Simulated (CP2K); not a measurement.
# PBE0/TZV2P-MOLOPT-PBE0-GTH (core potential) run of KBr (SMILES [K][Br])

Aim: the energy change on altering one bond length of KBr at PBE0/TZV2P-MOLOPT-PBE0-GTH (core potential), from 2 runs. 

Program for the calculation: CP2K 2026.2.

2 further runs of the same task are left out: 2 that didn't finish.

## 1. The molecule

The species is KBr (2 atoms), meant as a singlet with charge 0. As SMILES, `[K][Br]`. The shape is that of a PBE0-D4/def2-TZVP optimisation.

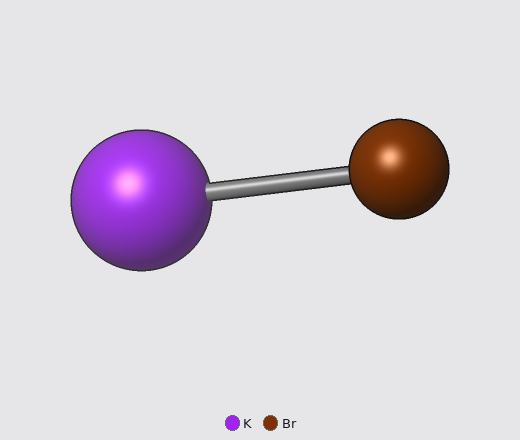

Viewed from a chosen angle; potassium purple, bromine brown.

## 2. The energy at PBE0/TZV2P-MOLOPT-PBE0-GTH (core potential)

File molecule.inp:

```
&FORCE_EVAL
 METHOD QUICKSTEP
 &DFT
  BASIS_SET_FILE_NAME BASIS_MOLOPT_UZH
  BASIS_SET_FILE_NAME BASIS_ADMM_UZH
  POTENTIAL_FILE_NAME POTENTIAL_UZH
  CHARGE 0
  MULTIPLICITY 1
  # Quickstep
  &QS
   METHOD GPW
   EPS_DEFAULT 1.0E-10
  &END QS
  # plane-wave cutoff in Ry
  &MGRID
   CUTOFF 400
   REL_CUTOFF 50
   NGRIDS 4
  &END MGRID
  &POISSON
   PERIODIC NONE
   POISSON_SOLVER MULTIPOLE
  &END POISSON
  # SCF settings
  &SCF
   SCF_GUESS ATOMIC
   EPS_SCF 1.0E-06
   MAX_SCF 80
   ADDED_MOS 10
   &DIAGONALIZATION
    ALGORITHM STANDARD
   &END DIAGONALIZATION
   &MIXING
    METHOD DIRECT_P_MIXING
    ALPHA 0.4
   &END MIXING
  &END SCF
  &XC
   &XC_FUNCTIONAL
    &PBE
     SCALE_X 0.75
     SCALE_C 1.0
    &END PBE
   &END XC_FUNCTIONAL
   &HF
    FRACTION 0.25
    &SCREENING
     EPS_SCHWARZ 1.0E-09
     SCREEN_ON_INITIAL_P F
    &END SCREENING
    &INTERACTION_POTENTIAL
     POTENTIAL_TYPE COULOMB
    &END INTERACTION_POTENTIAL
    &MEMORY
     MAX_MEMORY 1050
    &END MEMORY
   &END HF
  &END XC
  &AUXILIARY_DENSITY_MATRIX_METHOD
   ADMM_TYPE ADMMS
   EXCH_CORRECTION_FUNC PBEX
  &END AUXILIARY_DENSITY_MATRIX_METHOD
  &PRINT
   &MOMENTS
    PERIODIC F
    REFERENCE COM
    MAX_MOMENT 1
   &END MOMENTS
   &MO ON
    ENERGIES T
    OCCUPATION_NUMBERS T
    NDIGITS 6
    &EACH
     QS_SCF 0
    &END EACH
    ADD_LAST NUMERIC
   &END MO
   &HIRSHFELD OFF
   &END HIRSHFELD
  &END PRINT
 &END DFT
 &SUBSYS
  # box in angstrom
  &CELL
   ABC [angstrom] 11.8 10.3 10.6
   PERIODIC NONE
  &END CELL
  &COORD
   K      1.227000    -0.459700     0.613400
   Br    -1.197500     0.399500    -0.609300
  &END COORD
  &TOPOLOGY
   &CENTER_COORDINATES
   &END CENTER_COORDINATES
  &END TOPOLOGY
  &KIND K
   BASIS_SET ORB TZV2P-MOLOPT-PBE0-GTH-q9
   BASIS_SET AUX_FIT admm-tzp-q9
   POTENTIAL GTH-PBE0-q9
  &END KIND
  &KIND Br
   BASIS_SET ORB TZV2P-MOLOPT-PBE0-GTH-q7
   BASIS_SET AUX_FIT admm-tzp-q7
   POTENTIAL GTH-PBE0-q7
  &END KIND
 &END SUBSYS
&END FORCE_EVAL

&GLOBAL
 PROJECT molecule
 RUN_TYPE ENERGY
 PRINT_LEVEL MEDIUM
&END GLOBAL
```

Command:

```
$ OMP_NUM_THREADS=1 cp2k.psmp -i molecule.inp > molecule.out 2>&1
```

The program printed:

```text
CP2K| version string:                                       CP2K version 2026.2
[...]
 GLOBAL| Method name                                                        CP2K
[...]
 GLOBAL| Run type                                                         ENERGY
[...]
 DFT| Spin restricted Kohn-Sham (RKS) calculation                            RKS
 DFT| Multiplicity                                                             1
[...]
 DFT| Charge                                                                   0
[...]
 FUNCTIONAL| PBE:
 QS| Method:                                                                 GPW
[...]
 QS| Density cutoff [a.u.]:                                                200.0
[...]
 QS| Relative density cutoff [a.u.]:                                        25.0
[...]
                             - Atoms:                                          2
[...]
                             - Spherical basis functions:                     52
[...]
 Number of electrons:                                                         16
[...]
     1 P_Mix/Diag. 0.40E+00    3.4     1.43331445       -40.5497247767 -4.05E+01
[...]
    14 DIIS/Diag.  0.30E-06    3.0     0.00000064       -41.0289452762 -4.06E-12
  *** SCF run converged in    14 steps ***
[...]
  Overlap energy of the core charge distribution:               0.00000000000000
  Self energy of the core charge distribution:                -86.48375828602825
  Core Hamiltonian energy:                                     19.86732103716758
  Hartree energy:                                              32.41279368901111
  Exchange-correlation energy:                                 -5.20695485126453
  Hartree-Fock Exchange energy:                                -1.61834686512054
  Total energy:                                               -41.02894527623462
[...]
                     Mulliken Population Analysis
 #  Atom  Element  Kind  Atomic population                           Net charge
       1     K        1          8.212752                              0.787248
       2     Br       2          7.787248                             -0.787248
 # Total charge                             16.000000                 -0.000000
[...]
  Dipole moment [Debye]
    X=  0.9152648E+01 Y= -0.3265500E+01 Z=  0.4639493E+01  Total=     10.7684420
 ENERGY| Total FORCE_EVAL ( QS ) energy [hartree]            -41.028945276234623
[...]
```

Run time: 43 s. Hardware: 1 thread of Arm Neoverse V1, shared host; peak memory 1.1 GiB.

## 3. The distorted shape at the same level

File molecule.xyz:

```xyz
2

K      1.590706    -0.588591     0.796821
Br    -1.197500     0.399500    -0.609300
```

File mol.inp:

```
&global
  project mol
  run_type ENERGY
  print_level MEDIUM
&end global

&force_eval
  method Quickstep
  &dft
    basis_set_file_name BASIS_MOLOPT_UZH
    basis_set_file_name BASIS_ADMM_UZH
    potential_file_name POTENTIAL_UZH
    &qs
      method GPW
      eps_default 1.0E-10
    &end qs
    &mgrid
      cutoff 400
      rel_cutoff 50
      ngrids 4
    &end mgrid
    &poisson
      periodic NONE
      poisson_solver MULTIPOLE
    &end poisson
    &scf
      scf_guess ATOMIC
      eps_scf 1.0E-06
      max_scf 30
      &ot
        minimizer DIIS
        preconditioner FULL_ALL
      &end ot
      &outer_scf
        eps_scf 1.0E-06
        max_scf 10
      &end outer_scf
    &end scf
    &xc
      &xc_functional
        &pbe
          scale_x 0.75
          scale_c 1.0
        &end pbe
      &end xc_functional
      &hf
        fraction 0.25
        &screening
          eps_schwarz 1.0E-09
        &end screening
        &memory
          max_memory 1050
        &end memory
      &end hf
    &end xc
    &auxiliary_density_matrix_method
      admm_type ADMMS
      exch_correction_func PBEX
    &end auxiliary_density_matrix_method
    &print
      &moments
        periodic F
        reference COM
        max_moment 1
      &end moments
      &mo_cubes
        nlumo 3
        nhomo -1
        write_cube F
      &end mo_cubes
      &hirshfeld OFF
      &end hirshfeld
    &end print
  &end dft
  &subsys
    &cell
      abc 12.2 10.4 10.8
      periodic NONE
    &end cell
    &topology
      coord_file_name molecule.xyz
      coord_file_format XYZ
      &center_coordinates
      &end center_coordinates
    &end topology
    &kind K
      basis_set ORB TZV2P-MOLOPT-PBE0-GTH-q9
      basis_set AUX_FIT admm-tzp-q9
      potential GTH-PBE0-q9
    &end kind
    &kind Br
      basis_set ORB TZV2P-MOLOPT-PBE0-GTH-q7
      basis_set AUX_FIT admm-tzp-q7
      potential GTH-PBE0-q7
    &end kind
  &end subsys
&end force_eval
```

Command:

```
$ OMP_NUM_THREADS=1 cp2k.psmp mol.inp > mol.out
```

The program printed:

```text
CP2K| version string:                                       CP2K version 2026.2
[...]
 GLOBAL| Method name                                                        CP2K
[...]
 GLOBAL| Run type                                                         ENERGY
[...]
 DFT| Spin restricted Kohn-Sham (RKS) calculation                            RKS
 DFT| Multiplicity                                                             1
[...]
 DFT| Charge                                                                   0
[...]
 FUNCTIONAL| PBE:
 QS| Method:                                                                 GPW
[...]
 QS| Density cutoff [a.u.]:                                                200.0
[...]
 QS| Relative density cutoff [a.u.]:                                        25.0
[...]
                             - Atoms:                                          2
[...]
                             - Spherical basis functions:                     52
[...]
 Number of electrons:                                                         16
[...]
     1 OT DIIS     0.15E+00    4.0     0.10645234       -40.4228346031 -4.04E+01
[...]
    15 OT DIIS     0.15E+00    3.4     0.00000064       -41.0052511353 -2.49E-10
  *** SCF run converged in    15 steps ***
[...]
  Overlap energy of the core charge distribution:               0.00000000000000
  Self energy of the core charge distribution:                -86.48375828602825
  Core Hamiltonian energy:                                     19.82357184104862
  Hartree energy:                                              32.45923317130335
  Exchange-correlation energy:                                 -5.18797221040835
  Hartree-Fock Exchange energy:                                -1.61632565116577
  Total energy:                                               -41.00525113525040
[...]
                     Mulliken Population Analysis
 #  Atom  Element  Kind  Atomic population                           Net charge
       1     K        1          8.242462                              0.757538
       2     Br       2          7.757538                             -0.757538
 # Total charge                             16.000000                 -0.000000
[...]
  Dipole moment [Debye]
    X=  0.1085672E+02 Y= -0.3875978E+01 Z=  0.5504267E+01  Total=     12.7745249
[...]
 HOMO - LUMO gap [eV] :    3.742075
 ENERGY| Total FORCE_EVAL ( QS ) energy [hartree]            -41.005251135250404
[...]
```

Wall time 55 s (1 thread of Arm Neoverse V1, shared host); peak memory 1.2 GiB.

## 4. What came out

At PBE0/TZV2P-MOLOPT-PBE0-GTH (core potential):

| quantity | value |
| --- | --- |
| first shape: total energy | -41.02895 Eh |
| first shape: dipole moment | 10.77 D |
| first shape: HOMO energy | -5.83 eV |
| first shape: LUMO energy | -1.34 eV |
| first shape: HOMO–LUMO gap | 4.48 eV |
| distorted shape: total energy | -41.00525 Eh |
| distorted shape: dipole moment | 12.77 D |
| distorted shape: HOMO energy | -5.34 eV |
| distorted shape: LUMO energy | -1.60 eV |
| distorted shape: HOMO–LUMO gap | 3.74 eV |
| energy change with the K1–Br2 bond stretched from 2.848 to 3.275 Å | 0.645 eV |

In words: With the K1–Br2 bond stretched from 2.848 to 3.275 Å the energy rises by 0.64 eV (62.2 kJ/mol).
